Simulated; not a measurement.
## Run report: CH4BCl, molecular dynamics (part 1 of 4)

- system: CH4BCl
- method: RKS BHLYP/def2-SVP

It belongs to a series of runs on one base structure; here: dynamics from the highest image of the converged band.

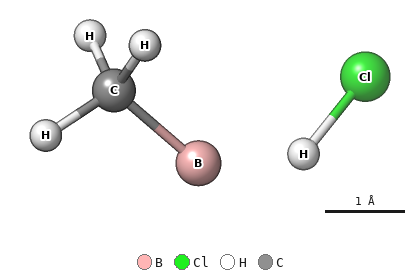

The starting structure (ball-and-stick view, seen at a tilt). Bond lengths as drawn: B–C 1.52 Å, Cl–H 1.42 Å and C–H 1.10 Å.

**Input**
```yaml
crystal:
  periodic: [false, false, false]
  atoms:
    - { symbol: B, position_ang: [0.13805, 0.012705, -0.787208] }
    - { symbol: Cl, position_ang: [1.313468, 0.039009, 1.790419] }
    - { symbol: H, position_ang: [1.235385, 0.034561, 0.372564] }
    - { symbol: C, position_ang: [-1.377277, -0.012502, -0.896439] }
    - { symbol: H, position_ang: [-1.742732, -1.015133, -0.637475] }
    - { symbol: H, position_ang: [-1.814395, 0.711305, -0.197208] }
    - { symbol: H, position_ang: [-1.690797, 0.230054, -1.918352] }
basis:
  gaussian: { orbitals: def2-SVP }
hamiltonian:
  xc: { name: BHLYP }
md:
  timestep: 0.5
  n_steps: 200
  ensemble: nve
  temperature: 100.0
  initial_velocities: maxwell_boltzmann
  seed: 8466
```

Run as:
```bash
dft run input.yaml --threads 1 --pin off --max-ram 2048MiB --backend cpu --events-out ev --progress --plain --runs-dir out
```

**Log**
```
Engine: dft, x86_64-unknown-linux-gnu
Functional definition: BHLYP
  parameter a = 0.5
  exchange = (1 - a)*b88_x + a*exact_x
  correlation = lyp_c
721 factors; integrals over basis functions are off by at most 3.7e-4 eV
mean field evaluation 1: about -14289.0104 eV, gradient 3.3e1 eV
mean field evaluation 2: about -14290.1067 eV, gradient 2.5e1 eV
mean field evaluation 4: about -14291.6967 eV, gradient 4.9e-1 eV
mean field evaluation 8: about -14291.6968 eV, gradient 1.4e-2 eV
mean field -14291.69675858 eV, -525.2101686178 hartree, gradient 7.4e-6 eV, S^2 0.000000; 0 other end points of the search recorded, 0 dependent functions left out
the calculation of the forces begins
reference -14291.69690935 eV, -525.2101741585 hartree; 16, 16 occupied and 50, 50 virtual orbitals, 721 factors
md step     0: t =     0.00 fs  T =   100.0 K  F+E_penalty+E_count = -14291.69675858 eV  E_kin = 0.064630 eV  conserved = -14291.63212858 eV  (25 SCF iters)
these checks for a lower state are left out or cut short: starts, cluster_reference, orbital_swaps, neighbouring_geometries, increment
721 factors; integrals over basis functions are off by at most 3.7e-4 eV
mean field evaluation 16: about -14291.6951 eV, gradient 4.7e-1 eV
mean field -14291.69506714 eV, -525.2101064587 hartree, gradient 1.4e-5 eV, S^2 0.000000; 0 other end points of the search recorded, 0 dependent functions left out
the calculation of the forces begins
reference -14291.69521784 eV, -525.2101119965 hartree; 16, 16 occupied and 50, 50 virtual orbitals, 721 factors
md step     1: t =     0.50 fs  T =    97.4 K  F+E_penalty+E_count = -14291.69506714 eV  E_kin = 0.062966 eV  conserved = -14291.63210132 eV  (24 SCF iters)
[... from here on the SCF iterations and repeated set-up lines of each step are left out, up to the last step ...]
md step     2: t =     1.00 fs  T =    90.4 K  F+E_penalty+E_count = -14291.69046659 eV  E_kin = 0.058451 eV  conserved = -14291.63201519 eV  (24 SCF iters)
md step     3: t =     1.50 fs  T =    81.1 K  F+E_penalty+E_count = -14291.68431923 eV  E_kin = 0.052420 eV  conserved = -14291.63189881 eV  (24 SCF iters)
md step     4: t =     2.00 fs  T =    72.2 K  F+E_penalty+E_count = -14291.67844528 eV  E_kin = 0.046649 eV  conserved = -14291.63179611 eV  (23 SCF iters)
md step     5: t =     2.50 fs  T =    66.1 K  F+E_penalty+E_count = -14291.67444274 eV  E_kin = 0.042695 eV  conserved = -14291.63174762 eV  (24 SCF iters)
md step     6: t =     3.00 fs  T =    63.9 K  F+E_penalty+E_count = -14291.67306494 eV  E_kin = 0.041294 eV  conserved = -14291.63177112 eV  (24 SCF iters)
md step     7: t =     3.50 fs  T =    65.1 K  F+E_penalty+E_count = -14291.67395221 eV  E_kin = 0.042100 eV  conserved = -14291.63185182 eV  (24 SCF iters)
md step     8: t =     4.00 fs  T =    67.9 K  F+E_penalty+E_count = -14291.67585178 eV  E_kin = 0.043900 eV  conserved = -14291.63195174 eV  (24 SCF iters)
md step     9: t =     4.50 fs  T =    69.9 K  F+E_penalty+E_count = -14291.67719905 eV  E_kin = 0.045171 eV  conserved = -14291.63202855 eV  (24 SCF iters)
md step    10: t =     5.00 fs  T =    69.2 K  F+E_penalty+E_count = -14291.67677235 eV  E_kin = 0.044718 eV  conserved = -14291.63205386 eV  (24 SCF iters)
md step    11: t =     5.50 fs  T =    65.2 K  F+E_penalty+E_count = -14291.67414288 eV  E_kin = 0.042121 eV  conserved = -14291.63202141 eV  (23 SCF iters)
md step    12: t =     6.00 fs  T =    58.5 K  F+E_penalty+E_count = -14291.66978588 eV  E_kin = 0.037841 eV  conserved = -14291.63194503 eV  (24 SCF iters)
md step    13: t =     6.50 fs  T =    51.1 K  F+E_penalty+E_count = -14291.66487531 eV  E_kin = 0.033025 eV  conserved = -14291.63185065 eV  (24 SCF iters)
md step    14: t =     7.00 fs  T =    45.0 K  F+E_penalty+E_count = -14291.66087973 eV  E_kin = 0.029112 eV  conserved = -14291.63176743 eV  (24 SCF iters)
md step    15: t =     7.50 fs  T =    42.4 K  F+E_penalty+E_count = -14291.65910129 eV  E_kin = 0.027381 eV  conserved = -14291.63171984 eV  (24 SCF iters)
md step    16: t =     8.00 fs  T =    44.2 K  F+E_penalty+E_count = -14291.66028631 eV  E_kin = 0.028565 eV  conserved = -14291.63172173 eV  (24 SCF iters)
md step    17: t =     8.50 fs  T =    50.5 K  F+E_penalty+E_count = -14291.66440409 eV  E_kin = 0.032631 eV  conserved = -14291.63177301 eV  (24 SCF iters)
md step    18: t =     9.00 fs  T =    60.0 K  F+E_penalty+E_count = -14291.67064910 eV  E_kin = 0.038790 eV  conserved = -14291.63185930 eV  (24 SCF iters)
md step    19: t =     9.50 fs  T =    70.7 K  F+E_penalty+E_count = -14291.67767099 eV  E_kin = 0.045716 eV  conserved = -14291.63195487 eV  (24 SCF iters)
md step    20: t =    10.00 fs  T =    80.4 K  F+E_penalty+E_count = -14291.68398266 eV  E_kin = 0.051953 eV  conserved = -14291.63202938 eV  (25 SCF iters)
md step    21: t =    10.50 fs  T =    87.2 K  F+E_penalty+E_count = -14291.68844241 eV  E_kin = 0.056387 eV  conserved = -14291.63205567 eV  (26 SCF iters)
md step    22: t =    11.00 fs  T =    90.8 K  F+E_penalty+E_count = -14291.69067291 eV  E_kin = 0.058652 eV  conserved = -14291.63202044 eV  (26 SCF iters)
md step    23: t =    11.50 fs  T =    91.8 K  F+E_penalty+E_count = -14291.69126007 eV  E_kin = 0.059328 eV  conserved = -14291.63193167 eV  (26 SCF iters)
md step    24: t =    12.00 fs  T =    92.5 K  F+E_penalty+E_count = -14291.69161786 eV  E_kin = 0.059798 eV  conserved = -14291.63181962 eV  (26 SCF iters)
md step    25: t =    12.50 fs  T =    95.6 K  F+E_penalty+E_count = -14291.69351196 eV  E_kin = 0.061785 eV  conserved = -14291.63172731 eV  (26 SCF iters)
md step    26: t =    13.00 fs  T =   103.2 K  F+E_penalty+E_count = -14291.69839704 eV  E_kin = 0.066706 eV  conserved = -14291.63169143 eV  (26 SCF iters)
md step    27: t =    13.50 fs  T =   116.2 K  F+E_penalty+E_count = -14291.70685399 eV  E_kin = 0.075129 eV  conserved = -14291.63172470 eV  (26 SCF iters)
md step    28: t =    14.00 fs  T =   134.0 K  F+E_penalty+E_count = -14291.71839819 eV  E_kin = 0.086589 eV  conserved = -14291.63180920 eV  (26 SCF iters)
md step    29: t =    14.50 fs  T =   154.5 K  F+E_penalty+E_count = -14291.73175252 eV  E_kin = 0.099846 eV  conserved = -14291.63190660 eV  (26 SCF iters)
md step    30: t =    15.00 fs  T =   175.6 K  F+E_penalty+E_count = -14291.74543678 eV  E_kin = 0.113460 eV  conserved = -14291.63197699 eV  (26 SCF iters)
md step    31: t =    15.50 fs  T =   195.6 K  F+E_penalty+E_count = -14291.75838861 eV  E_kin = 0.126394 eV  conserved = -14291.63199496 eV  (26 SCF iters)
md step    32: t =    16.00 fs  T =   214.2 K  F+E_penalty+E_count = -14291.77036722 eV  E_kin = 0.138411 eV  conserved = -14291.63195651 eV  (26 SCF iters)
md step    33: t =    16.50 fs  T =   232.3 K  F+E_penalty+E_count = -14291.78203431 eV  E_kin = 0.150160 eV  conserved = -14291.63187419 eV  (26 SCF iters)
md step    34: t =    17.00 fs  T =   252.2 K  F+E_penalty+E_count = -14291.79475852 eV  E_kin = 0.162988 eV  conserved = -14291.63177068 eV  (26 SCF iters)
md step    35: t =    17.50 fs  T =   276.3 K  F+E_penalty+E_count = -14291.81025559 eV  E_kin = 0.178585 eV  conserved = -14291.63167033 eV  (26 SCF iters)
md step    36: t =    18.00 fs  T =   307.3 K  F+E_penalty+E_count = -14291.83019216 eV  E_kin = 0.198599 eV  conserved = -14291.63159351 eV  (26 SCF iters)
md step    37: t =    18.50 fs  T =   347.0 K  F+E_penalty+E_count = -14291.85584921 eV  E_kin = 0.224296 eV  conserved = -14291.63155300 eV  (26 SCF iters)
md step    38: t =    19.00 fs  T =   396.6 K  F+E_penalty+E_count = -14291.88790538 eV  E_kin = 0.256352 eV  conserved = -14291.63155366 eV  (25 SCF iters)
md step    39: t =    19.50 fs  T =   456.1 K  F+E_penalty+E_count = -14291.92635981 eV  E_kin = 0.294767 eV  conserved = -14291.63159268 eV  (26 SCF iters)
md step    40: t =    20.00 fs  T =   524.4 K  F+E_penalty+E_count = -14291.97059147 eV  E_kin = 0.338931 eV  conserved = -14291.63166087 eV  (25 SCF iters)
md step    41: t =    20.50 fs  T =   600.0 K  F+E_penalty+E_count = -14292.01953753 eV  E_kin = 0.387794 eV  conserved = -14291.63174338 eV  (26 SCF iters)
md step    42: t =    21.00 fs  T =   681.0 K  F+E_penalty+E_count = -14292.07197038 eV  E_kin = 0.440149 eV  conserved = -14291.63182116 eV  (27 SCF iters)
md step    43: t =    21.50 fs  T =   765.8 K  F+E_penalty+E_count = -14292.12683571 eV  E_kin = 0.494960 eV  conserved = -14291.63187527 eV  (27 SCF iters)
md step    44: t =    22.00 fs  T =   853.6 K  F+E_penalty+E_count = -14292.18357172 eV  E_kin = 0.551677 eV  conserved = -14291.63189462 eV  (26 SCF iters)
md step    45: t =    22.50 fs  T =   944.5 K  F+E_penalty+E_count = -14292.24228448 eV  E_kin = 0.610401 eV  conserved = -14291.63188315 eV  (27 SCF iters)
md step    46: t =    23.00 fs  T =  1039.5 K  F+E_penalty+E_count = -14292.30367275 eV  E_kin = 0.671812 eV  conserved = -14291.63186063 eV  (27 SCF iters)
md step    47: t =    23.50 fs  T =  1140.1 K  F+E_penalty+E_count = -14292.36870500 eV  E_kin = 0.736852 eV  conserved = -14291.63185282 eV  (27 SCF iters)
md step    48: t =    24.00 fs  T =  1247.6 K  F+E_penalty+E_count = -14292.43820499 eV  E_kin = 0.806328 eV  conserved = -14291.63187679 eV  (28 SCF iters)
md step    49: t =    24.50 fs  T =  1362.6 K  F+E_penalty+E_count = -14292.51256680 eV  E_kin = 0.880632 eV  conserved = -14291.63193469 eV  (29 SCF iters)
md step    50: t =    25.00 fs  T =  1484.9 K  F+E_penalty+E_count = -14292.59171033 eV  E_kin = 0.959691 eV  conserved = -14291.63201893 eV  (28 SCF iters)
md step    51: t =    25.50 fs  T =  1613.9 K  F+E_penalty+E_count = -14292.67520575 eV  E_kin = 1.043083 eV  conserved = -14291.63212308 eV  (29 SCF iters)
md step    52: t =    26.00 fs  T =  1748.6 K  F+E_penalty+E_count = -14292.76239913 eV  E_kin = 1.130152 eV  conserved = -14291.63224724 eV  (29 SCF iters)
md step    53: t =    26.50 fs  T =  1887.7 K  F+E_penalty+E_count = -14292.85243107 eV  E_kin = 1.220036 eV  conserved = -14291.63239496 eV  (28 SCF iters)
md step    54: t =    27.00 fs  T =  2029.4 K  F+E_penalty+E_count = -14292.94416629 eV  E_kin = 1.311601 eV  conserved = -14291.63256480 eV  (27 SCF iters)
md step    55: t =    27.50 fs  T =  2171.4 K  F+E_penalty+E_count = -14293.03613358 eV  E_kin = 1.403383 eV  conserved = -14291.63275024 eV  (27 SCF iters)
md step    56: t =    28.00 fs  T =  2310.9 K  F+E_penalty+E_count = -14293.12651146 eV  E_kin = 1.493564 eV  conserved = -14291.63294726 eV  (27 SCF iters)
md step    57: t =    28.50 fs  T =  2444.6 K  F+E_penalty+E_count = -14293.21311556 eV  E_kin = 1.579960 eV  conserved = -14291.63315574 eV  (27 SCF iters)
md step    58: t =    29.00 fs  T =  2568.5 K  F+E_penalty+E_count = -14293.29338342 eV  E_kin = 1.660008 eV  conserved = -14291.63337514 eV  (27 SCF iters)
md step    59: t =    29.50 fs  T =  2678.0 K  F+E_penalty+E_count = -14293.36441509 eV  E_kin = 1.730818 eV  conserved = -14291.63359710 eV  (25 SCF iters)
md step    60: t =    30.00 fs  T =  2768.6 K  F+E_penalty+E_count = -14293.42315323 eV  E_kin = 1.789352 eV  conserved = -14291.63380133 eV  (27 SCF iters)
md step    61: t =    30.50 fs  T =  2835.8 K  F+E_penalty+E_count = -14293.46673935 eV  E_kin = 1.832781 eV  conserved = -14291.63395874 eV  (27 SCF iters)
md step    62: t =    31.00 fs  T =  2876.3 K  F+E_penalty+E_count = -14293.49299634 eV  E_kin = 1.858959 eV  conserved = -14291.63403777 eV  (27 SCF iters)
md step    63: t =    31.50 fs  T =  2888.6 K  F+E_penalty+E_count = -14293.50092729 eV  E_kin = 1.866912 eV  conserved = -14291.63401526 eV  (27 SCF iters)
md step    64: t =    32.00 fs  T =  2873.6 K  F+E_penalty+E_count = -14293.49107435 eV  E_kin = 1.857189 eV  conserved = -14291.63388558 eV  (30 SCF iters)
md step    65: t =    32.50 fs  T =  2834.5 K  F+E_penalty+E_count = -14293.46558924 eV  E_kin = 1.831921 eV  conserved = -14291.63366812 eV  (30 SCF iters)
md step    66: t =    33.00 fs  T =  2776.6 K  F+E_penalty+E_count = -14293.42791745 eV  E_kin = 1.794511 eV  conserved = -14291.63340599 eV  (29 SCF iters)
md step    67: t =    33.50 fs  T =  2706.2 K  F+E_penalty+E_count = -14293.38213616 eV  E_kin = 1.748985 eV  conserved = -14291.63315081 eV  (30 SCF iters)
md step    68: t =    34.00 fs  T =  2629.2 K  F+E_penalty+E_count = -14293.33216843 eV  E_kin = 1.699226 eV  conserved = -14291.63294257 eV  (30 SCF iters)
md step    69: t =    34.50 fs  T =  2550.5 K  F+E_penalty+E_count = -14293.28118569 eV  E_kin = 1.648393 eV  conserved = -14291.63279307 eV  (31 SCF iters)
md step    70: t =    35.00 fs  T =  2473.7 K  F+E_penalty+E_count = -14293.23144350 eV  E_kin = 1.598760 eV  conserved = -14291.63268305 eV  (31 SCF iters)
md step    71: t =    35.50 fs  T =  2401.4 K  F+E_penalty+E_count = -14293.18458032 eV  E_kin = 1.552003 eV  conserved = -14291.63257769 eV  (31 SCF iters)
md step    72: t =    36.00 fs  T =  2335.9 K  F+E_penalty+E_count = -14293.14215856 eV  E_kin = 1.509712 eV  conserved = -14291.63244675 eV  (31 SCF iters)
md step    73: t =    36.50 fs  T =  2280.5 K  F+E_penalty+E_count = -14293.10613848 eV  E_kin = 1.473859 eV  conserved = -14291.63227944 eV  (31 SCF iters)
md step    74: t =    37.00 fs  T =  2238.9 K  F+E_penalty+E_count = -14293.07906215 eV  E_kin = 1.446975 eV  conserved = -14291.63208687 eV  (31 SCF iters)
md step    75: t =    37.50 fs  T =  2215.7 K  F+E_penalty+E_count = -14293.06390485 eV  E_kin = 1.432010 eV  conserved = -14291.63189451 eV  (31 SCF iters)
md step    76: t =    38.00 fs  T =  2215.6 K  F+E_penalty+E_count = -14293.06370356 eV  E_kin = 1.431973 eV  conserved = -14291.63173080 eV  (25 SCF iters)
md step    77: t =    38.50 fs  T =  2242.8 K  F+E_penalty+E_count = -14293.08114694 eV  E_kin = 1.449534 eV  conserved = -14291.63161292 eV  (29 SCF iters)
md step    78: t =    39.00 fs  T =  2300.5 K  F+E_penalty+E_count = -14293.11833874 eV  E_kin = 1.486804 eV  conserved = -14291.63153485 eV  (28 SCF iters)
md step    79: t =    39.50 fs  T =  2391.2 K  F+E_penalty+E_count = -14293.17691009 eV  E_kin = 1.545449 eV  conserved = -14291.63146117 eV  (29 SCF iters)
md step    80: t =    40.00 fs  T =  2517.7 K  F+E_penalty+E_count = -14293.25853180 eV  E_kin = 1.627190 eV  conserved = -14291.63134225 eV  (29 SCF iters)
md step    81: t =    40.50 fs  T =  2683.6 K  F+E_penalty+E_count = -14293.36558915 eV  E_kin = 1.734438 eV  conserved = -14291.63115074 eV  (29 SCF iters)
md step    82: t =    41.00 fs  T =  2894.2 K  F+E_penalty+E_count = -14293.50143584 eV  E_kin = 1.870498 eV  conserved = -14291.63093830 eV  (29 SCF iters)
md step    83: t =    41.50 fs  T =  3154.2 K  F+E_penalty+E_count = -14293.66945371 eV  E_kin = 2.038588 eV  conserved = -14291.63086599 eV  (28 SCF iters)
md step    84: t =    42.00 fs  T =  3465.0 K  F+E_penalty+E_count = -14293.87059974 eV  E_kin = 2.239449 eV  conserved = -14291.63115110 eV  (28 SCF iters)
md step    85: t =    42.50 fs  T =  3819.3 K  F+E_penalty+E_count = -14294.10033652 eV  E_kin = 2.468413 eV  conserved = -14291.63192373 eV  (28 SCF iters)
md step    86: t =    43.00 fs  T =  4199.1 K  F+E_penalty+E_count = -14294.34699292 eV  E_kin = 2.713895 eV  conserved = -14291.63309790 eV  (26 SCF iters)
md step    87: t =    43.50 fs  T =  4578.1 K  F+E_penalty+E_count = -14294.59324007 eV  E_kin = 2.958849 eV  conserved = -14291.63439082 eV  (25 SCF iters)
md step    88: t =    44.00 fs  T =  4927.7 K  F+E_penalty+E_count = -14294.82027931 eV  E_kin = 3.184796 eV  conserved = -14291.63548372 eV  (25 SCF iters)
md step    89: t =    44.50 fs  T =  5224.0 K  F+E_penalty+E_count = -14295.01242678 eV  E_kin = 3.376242 eV  conserved = -14291.63618525 eV  (25 SCF iters)
md step    90: t =    45.00 fs  T =  5451.6 K  F+E_penalty+E_count = -14295.15983028 eV  E_kin = 3.523354 eV  conserved = -14291.63647669 eV  (26 SCF iters)
md step    91: t =    45.50 fs  T =  5604.6 K  F+E_penalty+E_count = -14295.25871178 eV  E_kin = 3.622263 eV  conserved = -14291.63644905 eV  (23 SCF iters)
md step    92: t =    46.00 fs  T =  5684.4 K  F+E_penalty+E_count = -14295.31003050 eV  E_kin = 3.673809 eV  conserved = -14291.63622141 eV  (23 SCF iters)
md step    93: t =    46.50 fs  T =  5696.8 K  F+E_penalty+E_count = -14295.31773770 eV  E_kin = 3.681844 eV  conserved = -14291.63589402 eV  (23 SCF iters)
md step    94: t =    47.00 fs  T =  5650.3 K  F+E_penalty+E_count = -14295.28731824 eV  E_kin = 3.651783 eV  conserved = -14291.63553505 eV  (24 SCF iters)
md step    95: t =    47.50 fs  T =  5554.1 K  F+E_penalty+E_count = -14295.22479129 eV  E_kin = 3.589600 eV  conserved = -14291.63519126 eV  (24 SCF iters)
md step    96: t =    48.00 fs  T =  5417.2 K  F+E_penalty+E_count = -14295.13603320 eV  E_kin = 3.501139 eV  conserved = -14291.63489452 eV  (26 SCF iters)
md step    97: t =    48.50 fs  T =  5247.8 K  F+E_penalty+E_count = -14295.02631198 eV  E_kin = 3.391648 eV  conserved = -14291.63466442 eV  (26 SCF iters)
md step    98: t =    49.00 fs  T =  5052.6 K  F+E_penalty+E_count = -14294.89998422 eV  E_kin = 3.265474 eV  conserved = -14291.63451033 eV  (26 SCF iters)
md step    99: t =    49.50 fs  T =  4836.6 K  F+E_penalty+E_count = -14294.76034114 eV  E_kin = 3.125911 eV  conserved = -14291.63443001 eV  (26 SCF iters)
md step   100: t =    50.00 fs  T =  4603.5 K  F+E_penalty+E_count = -14294.60963853 eV  E_kin = 2.975233 eV  conserved = -14291.63440549 eV  (26 SCF iters)
md step   101: t =    50.50 fs  T =  4355.5 K  F+E_penalty+E_count = -14294.44936641 eV  E_kin = 2.814964 eV  conserved = -14291.63440211 eV  (26 SCF iters)
md step   102: t =    51.00 fs  T =  4094.7 K  F+E_penalty+E_count = -14294.28077735 eV  E_kin = 2.646407 eV  conserved = -14291.63437063 eV  (27 SCF iters)
md step   103: t =    51.50 fs  T =  3823.9 K  F+E_penalty+E_count = -14294.10562704 eV  E_kin = 2.471370 eV  conserved = -14291.63425741 eV  (26 SCF iters)
md step   104: t =    52.00 fs  T =  3547.8 K  F+E_penalty+E_count = -14293.92697964 eV  E_kin = 2.292959 eV  conserved = -14291.63402086 eV  (26 SCF iters)
md step   105: t =    52.50 fs  T =  3274.3 K  F+E_penalty+E_count = -14293.74983305 eV  E_kin = 2.116183 eV  conserved = -14291.63365023 eV  (27 SCF iters)
md step   106: t =    53.00 fs  T =  3014.2 K  F+E_penalty+E_count = -14293.58127592 eV  E_kin = 1.948093 eV  conserved = -14291.63318312 eV  (26 SCF iters)
md step   107: t =    53.50 fs  T =  2780.8 K  F+E_penalty+E_count = -14293.42995509 eV  E_kin = 1.797253 eV  conserved = -14291.63270238 eV  (26 SCF iters)
md step   108: t =    54.00 fs  T =  2588.0 K  F+E_penalty+E_count = -14293.30491232 eV  E_kin = 1.672610 eV  conserved = -14291.63230224 eV  (26 SCF iters)
md step   109: t =    54.50 fs  T =  2448.2 K  F+E_penalty+E_count = -14293.21430176 eV  E_kin = 1.582280 eV  conserved = -14291.63202223 eV  (27 SCF iters)
```

Cost: the BHLYP/def2-SVP dynamics run behind this (7 atoms in its input) needed 2.2 min of wall time on one thread of AMD EPYC 9R45 (Zen 5), with a peak memory of 0.13 GiB. The host was shared, so the time is rough. The program was a development build.
